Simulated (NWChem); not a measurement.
**One shape, several levels: C3H5S (SMILES [CH2]C(C)=S)**

Aim: a comparison of 3 runs (UHF/STO-3G, UHF/3-21G, UB3LYP/6-31G*) of C3H5S. 

Program for the calculation: NWChem 7.3.0.

### Step 1. Starting point

C3H5S has 9 atoms, charge 0, and is taken as a doublet. As SMILES, `[CH2]C(C)=S`. Geometry: relaxed at GFN2-xTB.

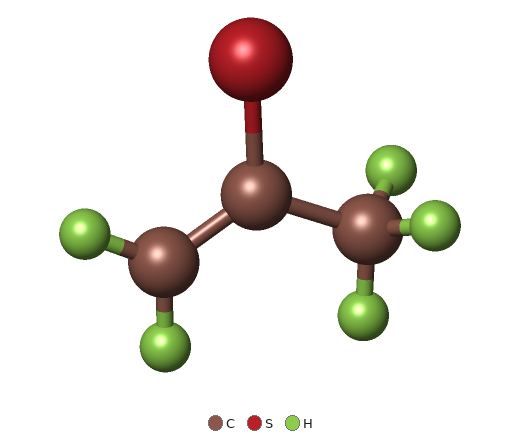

The structure, seen from a chosen angle (carbon brown, sulfur red, hydrogen green).

### Step 2. Energy and gradient at UHF/STO-3G (run 1)

File c3h5s.nw:

```
start c3h5s
title "C3H5S"
memory 2200 mb
charge 0
geometry units angstrom noautosym nocenter noautoz
   C     -0.734140     1.094340    -0.458580
   C     -0.121130    -0.098030    -0.465540
   C      0.606350    -0.662240     0.711900
   S     -0.145840    -1.077710    -1.888370
   H     -1.249600     1.464540    -1.327150
   H     -0.732320     1.720170     0.417780
   H      0.159580    -1.610970     1.006040
   H      1.645870    -0.855210     0.450340
   H      0.571230     0.025130     1.553580
end
basis spherical bse
   * library STO-3G
end
scf
   doublet
   uhf
   thresh 1e-08
   maxiter 80
end
task scf gradient
```

Command:

```
$ nwchem c3h5s.nw > c3h5s.out
```

Standard output:

```text
[...]
  functions       =    29
[...]
  wavefunction    = UHF
[...]
         Total SCF energy =   -508.256123329631
      One electron energy =   -989.679004768901
      Two electron energy =    337.027284707151
 Nuclear repulsion energy =    144.395596732119
                       Sz =      0.5000
                 Sz(Sz+1) =      0.7500
                      S^2 =      1.0652
[...]
                         UHF ENERGY GRADIENTS
    atom               coordinates                        gradient
                 x          y          z           x          y          z
   1 C      -1.387323   2.068003  -0.866591    0.013660  -0.032199  -0.008249
   2 C      -0.228903  -0.185250  -0.879743   -0.005576   0.032066   0.029358
   3 C       1.145835  -1.251452   1.345296   -0.010211   0.003319  -0.022716
   4 S      -0.275598  -2.036577  -3.568502    0.001127   0.003708   0.008255
   5 H      -2.361402   2.767579  -2.507950    0.002909  -0.003223   0.003524
   6 H      -1.383884   3.250650   0.789490    0.001440  -0.005107  -0.003088
   7 H       0.301562  -3.044292   1.901140   -0.001776  -0.001546  -0.002436
   8 H       3.110243  -1.616113   0.851019    0.000638  -0.000381  -0.003344
   9 H       1.079468   0.047489   2.935841   -0.002210   0.003364  -0.001305
[...]
```

Run time: 2.7 s. Hardware: 1 thread of AMD EPYC 9R45 (Zen 5), shared host; peak memory 0.1 GiB.

### Step 3. Energy and gradient at UHF/3-21G (run 2)

File a.nw:

```
start a
title "C3H5S hf"
memory 2200 mb
charge 0

geometry units angstrom noautosym nocenter noautoz
 C     -0.734140     1.094340    -0.458580
 C     -0.121130    -0.098030    -0.465540
 C      0.606350    -0.662240     0.711900
 S     -0.145840    -1.077710    -1.888370
 H     -1.249600     1.464540    -1.327150
 H     -0.732320     1.720170     0.417780
 H      0.159580    -1.610970     1.006040
 H      1.645870    -0.855210     0.450340
 H      0.571230     0.025130     1.553580
end

basis "ao basis" spherical bse
 * library 3-21G
end

scf
 nopen 1
 uhf
 thresh 1e-08
 maxiter 80
 noprint "final vectors analysis"
end

task scf gradient
```

Command:

```
$ nwchem a.nw > a.out
```

Standard output:

```text
[...]
  functions       =    50
[...]
  wavefunction    = UHF
[...]
         Total SCF energy =   -511.407099798419
      One electron energy =   -989.372711835467
      Two electron energy =    333.570015304929
 Nuclear repulsion energy =    144.395596732119
                       Sz =      0.5000
                 Sz(Sz+1) =      0.7500
                      S^2 =      0.9454
[...]
                         UHF ENERGY GRADIENTS
    atom               coordinates                        gradient
                 x          y          z           x          y          z
   1 C      -1.387323   2.068003  -0.866591    0.009706  -0.020476  -0.002678
   2 C      -0.228903  -0.185250  -0.879743   -0.005276   0.004702  -0.007915
   3 C       1.145835  -1.251452   1.345296   -0.004204   0.000019  -0.011019
   4 S      -0.275598  -2.036577  -3.568502    0.001928   0.014363   0.025172
   5 H      -2.361402   2.767579  -2.507950   -0.001686   0.001251  -0.002580
   6 H      -1.383884   3.250650   0.789490   -0.000066   0.001159   0.001608
   7 H       0.301562  -3.044292   1.901140   -0.002178  -0.003489  -0.000551
   8 H       3.110243  -1.616113   0.851019    0.003236  -0.000797  -0.002596
   9 H       1.079468   0.047489   2.935841   -0.001461   0.003268   0.000559
[...]
```

Run time: 3.3 s. Hardware: 1 thread of AMD EPYC 9R45 (Zen 5), shared host; peak memory 0.1 GiB.

### Step 4. Energy and forces at UB3LYP/6-31G(d) (Cartesian functions) (run 3)

File mol.nw:

```
start mol
title "C3H5S"
memory 2200 mb

geometry noautosym nocenter noautoz
C       -0.734140       1.094340      -0.458580
C       -0.121130      -0.098030      -0.465540
C        0.606350      -0.662240       0.711900
S       -0.145840      -1.077710      -1.888370
H       -1.249600       1.464540      -1.327150
H       -0.732320       1.720170       0.417780
H        0.159580      -1.610970       1.006040
H        1.645870      -0.855210       0.450340
H        0.571230       0.025130       1.553580
end

basis cartesian
* library 6-31G*
end

dft
xc b3lyp
mult 2
grid xfine
convergence energy 1e-08
maxiter 100
mulliken
print low
end

task dft gradient
```

Command:

```
$ nwchem mol.nw > mol.out
```

Standard output:

```text
[...]
 d= 0,ls=0.0,diis     1   -515.3921937498 -6.60D+02  8.64D-03  1.55D-01     2.7
[...]
 d= 0,ls=0.0,diis    12   -515.4682628906 -8.27D-09  2.35D-07  3.89D-10    31.0
[...]
         Total DFT energy =     -515.468262890595
      One electron energy =     -993.182300836381
           Coulomb energy =      377.136585058941
    Exchange-Corr. energy =      -43.818143845275
 Nuclear repulsion energy =      144.395596732119
[...]
      <S2> =      0.7699 (Exact =     0.7500)
                         DFT ENERGY GRADIENTS
    atom               coordinates                        gradient
                 x          y          z           x          y          z
   1 C      -1.387323   2.068003  -0.866591    0.009235  -0.017634   0.000120
   2 C      -0.228903  -0.185250  -0.879743   -0.009790   0.025749   0.009161
   3 C       1.145835  -1.251452   1.345296   -0.000163  -0.003423  -0.004860
   4 S      -0.275598  -2.036577  -3.568502    0.002300  -0.000121   0.006063
   5 H      -2.361402   2.767579  -2.507950    0.003038  -0.002109   0.005422
   6 H      -1.383884   3.250650   0.789490   -0.000076  -0.004991  -0.007039
   7 H       0.301562  -3.044292   1.901140    0.000515   0.003403  -0.002080
   8 H       3.110243  -1.616113   0.851019   -0.003758   0.001178  -0.000500
   9 H       1.079468   0.047489   2.935841   -0.001300  -0.002054  -0.006287
 Task  times  cpu:       35.0s     wall:       35.0s
[...]
```

Run time: 36 s. Hardware: 1 thread of AMD EPYC 9R45 (Zen 5), shared host; peak memory 0.15 GiB.

### Step 5. Overview of the runs

| run | level | Cartesian functions | iteration cap | energy (Eh) | dipole moment (D) | ⟨S²⟩ | largest force (eV/Å) | wall time |
| --- | --- | --- | --- | --- | --- | --- | --- | --- |
| 1 | UHF/STO-3G | no | 80 | -508.256123 | 0.74 | 1.065 | 2.254 | 2.7 s |
| 2 | UHF/3-21G | no | 80 | -511.407100 | 2.24 | 0.945 | 1.494 | 3.3 s |
| 3 | UB3LYP/6-31G* (Cartesian functions) | yes | 100 | -515.468263 | – | 0.770 | 1.493 | 36 s |

### Step 6. What came out

| quantity | value |
| --- | --- |
| run 3: total energy | -515.46826 Eh |
| run 3: ⟨S²⟩ | 0.770 |
| run 3: largest force on an atom | 1.493 eV/Å |

**Reading.** In run 1 the basis is minimal, so the values are rough. Spin contamination of the reference: run 1 ⟨S²⟩ = 1.07, run 2 ⟨S²⟩ = 0.95. All runs together took 42 s, the longest 36 s.
